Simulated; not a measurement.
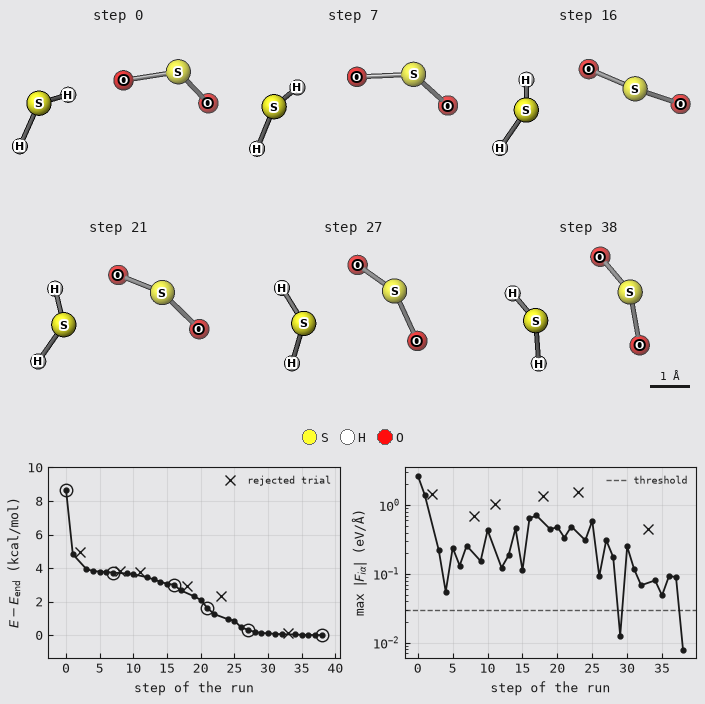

Frames of a relaxation of H₂S₂O₂ (coarse preliminary run), marked on the history of the run. A ball-and-stick model, seen at a tilt.

Computed with RKS PBE-D4/def2-SVP.

Input
```yaml
crystal:
  periodic: [false, false, false]
  atoms:
    - {symbol: S, position_ang: [-0.454900, -0.920600, -2.116200]}
    - {symbol: H, position_ang: [-0.370500, -0.143000, -1.044800]}
    - {symbol: H, position_ang: [0.640800, -0.403300, -2.653100]}
    - {symbol: O, position_ang: [-0.293500, 0.642300, 0.755200]}
    - {symbol: S, position_ang: [-0.293800, 0.171300, 2.116800]}
    - {symbol: O, position_ang: [0.771900, 0.653400, 2.942100]}
basis:
  gaussian: {orbitals: def2-SVP}
hamiltonian: {xc: pbe, dispersion: d4}
relax: {f_tol: 0.03, max_steps: 250}
```

Run as
```bash
dft run in.yaml --threads 4 --pin off --events-out ev --progress --plain --max-ram 9574MiB
```

**What happens along the run?**

After 32 accepted moves (38 points after the start) the energy has fallen by 8.65 kcal/mol. The largest force component goes from 2.7 to 0.008 eV/Å. The line search rejected the trial steps at points 2, 8, 11, 18, 23, 33 of the run. The forces were under the threshold at step 29, but the run went on from there. The largest move after the best rigid fit is that of O6, 1.49 Å. By element the largest moves are O 1.49 Å, H 1.35 Å, S 0.73 Å. Some distances before and after: S1–S5 4.375 → 3.112 Å, S5–O6 1.432 → 1.488 Å, O4–S5 1.441 → 1.488 Å, S1–H2 1.327 → 1.362 Å. From step 0 to 7: H2 moves most (0.25 Å), energy −4.92 kcal/mol. From step 7 to 16: S5 moves most (0.56 Å), energy −0.72 kcal/mol. From step 16 to 21: O6 moves most (0.49 Å), energy −1.41 kcal/mol. From step 21 to 27: O6 moves most (0.59 Å), energy −1.29 kcal/mol. From step 27 to 38: O6 moves most (0.37 Å), energy −0.31 kcal/mol.

```
step  E − E(0), kcal/mol  largest force component, eV/Å      note
   0                0.00                         2.6889          
   1               -3.82                         1.4035          
   2               -3.67                         1.4707  rejected
   3               -4.70                         0.2219          
   4               -4.83                         0.0553          
   5               -4.86                         0.2404          
   6               -4.89                         0.1322          
   7               -4.92                         0.2580          
   8               -4.85                         0.7030  rejected
   9               -4.97                         0.1542          
  10               -5.02                         0.4331          
  11               -4.91                         1.0408  rejected
  13               -5.32                         0.1861          
  14               -5.47                         0.4586          
  16               -5.64                         0.6421          
  17               -5.97                         0.7084          
  19               -6.33                         0.4450          
  20               -6.55                         0.4830          
  22               -7.40                         0.4898          
  23               -6.33                         1.5783  rejected
  25               -7.80                         0.5914          
  26               -8.18                         0.0928          
  28               -8.46                         0.1759          
  29               -8.53                         0.0127          
  31               -8.58                         0.1173          
  32               -8.59                         0.0685          
  34               -8.61                         0.0806          
  35               -8.63                         0.0488          
  37               -8.64                         0.0901          
  38               -8.65                         0.0080
```

The run behind this (6 atoms in its input) took 11 s (wall time) on 4 threads of Intel Xeon 6975P-C. The host was shared, so the time is rough. The program was a development build.
